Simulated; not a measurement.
**AlClH$_{5}$NO$_{2}$: density, localisation and related maps**

```xyz
10

Al   -0.1096    0.3852    0.1126
N     0.0135    0.1583    2.1154
H    -0.7231   -0.4832    2.4440
H     0.9341   -0.2457    2.3444
O     1.4836   -0.2405   -0.1936
H     1.8392   -0.3241   -1.0923
O    -1.5177   -0.5917   -0.1824
H    -2.1481   -0.3734   -0.8871
Cl   -0.3813    2.5213   -0.1061
H    -0.0869    1.0548    2.6127
```

Theory: RKS BLYP-D4/def2-SVP.

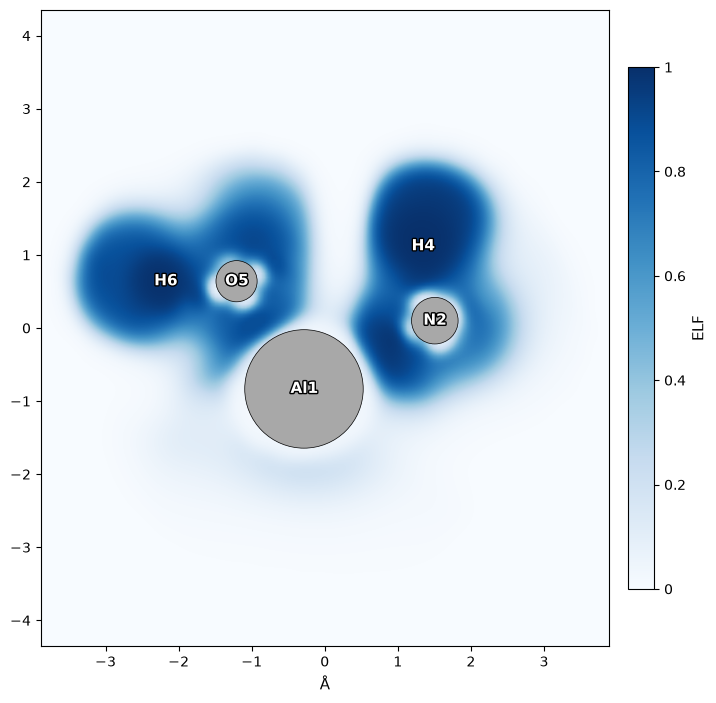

Figure 1. ELF on the plane of atoms N2, Al1 and O5. Grey discs cover the atomic cores.

### What does the map show?

- The section cuts through Al, N, H and O sites.
- Al–O (1.74 Å): the ELF peaks at about 0.90 in the valence shell of O, 0.7 Å from its nucleus, and is about 0.45 at the midpoint.
- Al–N (2.02 Å): the ELF peaks at about 1 in the valence shell of N, 0.7 Å from its nucleus, and is about 0.75 at the midpoint.
- O–H (0.97 Å): the ELF climbs to about 1 towards the hydrogen, as it does in any bond to H (a covalent bond by its length).
- N–H (1.03 Å): the ELF climbs to about 1 towards the hydrogen: a covalent bond by its length.
- The ELF also peaks beside O5, away from the bonds: lone-pair regions.

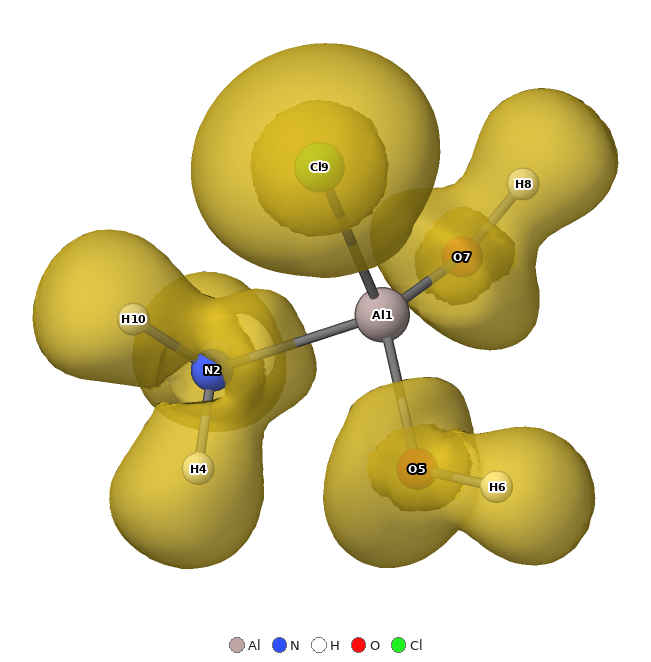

Figure 2. Isosurface of the electron localisation function at 0.75 (yellow), seen at an oblique angle. Only the valence region is drawn (cores and ρ < 0.01 e/Å³ removed).

### What do the ELF domains correspond to?

At this value the surface marks out one region on Cl in which the atom's valence shell and bonds are merged, one joined region spread over several atoms (H, N), in which their bonds and any lone pairs are merged and two joined regions spread over several atoms (H, O), in which their bonds and any lone pairs are merged.

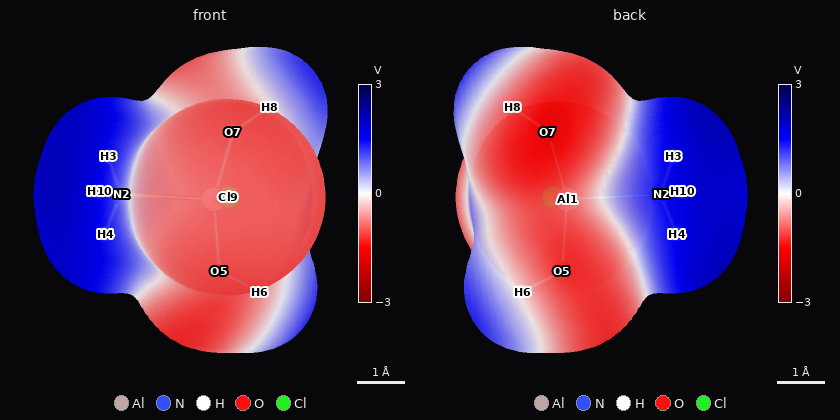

Figure 3. The molecular electrostatic potential painted on the density surface at 0.001 e/bohr³, seen from the front and from behind; the colour scale runs from red (negative) to blue (positive).

### Describe the electrostatic potential map.

The most negative region (about −1.6 V, or −37 kcal/mol for a unit charge) lies over O7, the most positive (about +2.0 V, or +46 kcal/mol for a unit charge) over H3 and H10. O7 is a likely acceptor of a hydrogen bond.

Time and hardware: the BLYP-D4/def2-SVP relaxation behind this (10 atoms in its input) took 28 s of wall time on 2 threads of Intel Xeon Platinum 8259CL (Skylake/Cascade Lake), with a peak memory of 0.17 GiB. The command was `dft run input.yaml --threads 2 --pin off --max-ram 3072MiB --backend cpu --events-out ev --progress --plain --runs-dir out`. The host was shared, so the time is rough. The program was a development build.
